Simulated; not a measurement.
Appearance energy of a fragment ion: SiH(NH2)2(SiH3) → [SiH3]+ + SiH(NH2)2 + e⁻

Species: SiH(NH2)2(SiH3), singlet; [SiH3]+ `[SiH3+]`, singlet; SiH(NH2)2, doublet. 

Shapes, held fixed at every level: PBE0-D4/def2-TZVP. Flexible molecules stand in one conformer, not always the lowest. Programs: an electronic-structure code. Electronic energies: no zero-point or thermal term.

```
               level                   kind  ΔE (eV)  less CCSD(T)/CBS estimate core time (sum over the molecules)
       HF/def2-TZVPP           Hartree–Fock   +10.03                      -1.50                                  –
r2SCAN-D4/def2-TZVPP               meta-GGA   +11.48                      -0.05                               34 s
   B2PLYP/def2-TZVPP          double hybrid   +11.25                      -0.28                               35 s
    CCSD(T)/def2-SVP  coupled cluster or CI   +11.10                      -0.43                               23 s
  CCSD(T)/def2-TZVPP  coupled cluster or CI   +11.38                      -0.15                             11 min
     CCSD/def2-TZVPP  coupled cluster or CI   +11.28                      -0.25                                  –
CCSD(T)/CBS estimate  coupled cluster or CI   +11.53                       0.00                             12 min
```

The highest level, CCSD(T)/CBS estimate, gives ΔE = +11.53 eV; the levels span +10.03 to +11.53. The column of differences is taken from that level and isn't an error. No measured value is set beside it here. Open shells run unrestricted unless RO is named. The CBS estimate extrapolates MP2 from def2-TZVPP and def2-QZVPP and adds CCSD(T) − MP2 in the triple-zeta set, cores frozen. The onset seen in experiment also holds zero-point changes and kinetic shifts. Core time is wall time times threads, on shared x86 and Arm servers, and rough.

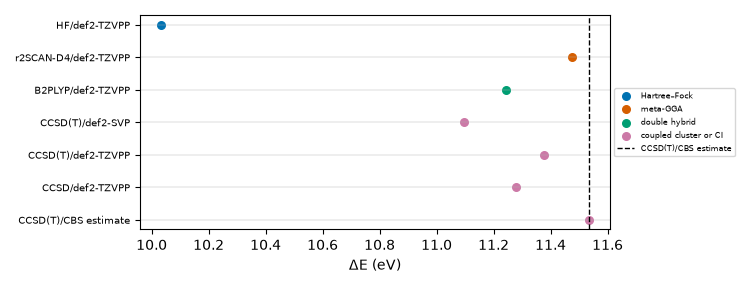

The values of the table, level by level.

Timing: 15 of the runs behind this (inputs of 4 to 12 atoms) took 0.15 s to 2.3 min of wall time each (median 3.5 s), on 2 to 4 threads (processor not recorded). For example: CCSD(T)/def2-SVP single point (3 runs), 0.15 to 4.1 s each; r2SCAN-D4/def2-TZVPP single point (3 runs), 0.5 to 6.5 s each; CCSD(T)/def2-TZVPP single point (3 runs), 0.45 s to 2.3 min each; PBE0-D4/def2-TZVP vibrational analysis (3 runs), 2 s to 2.1 min each. The times give a sense of scale, and aren't a controlled comparison. The program was a development build.
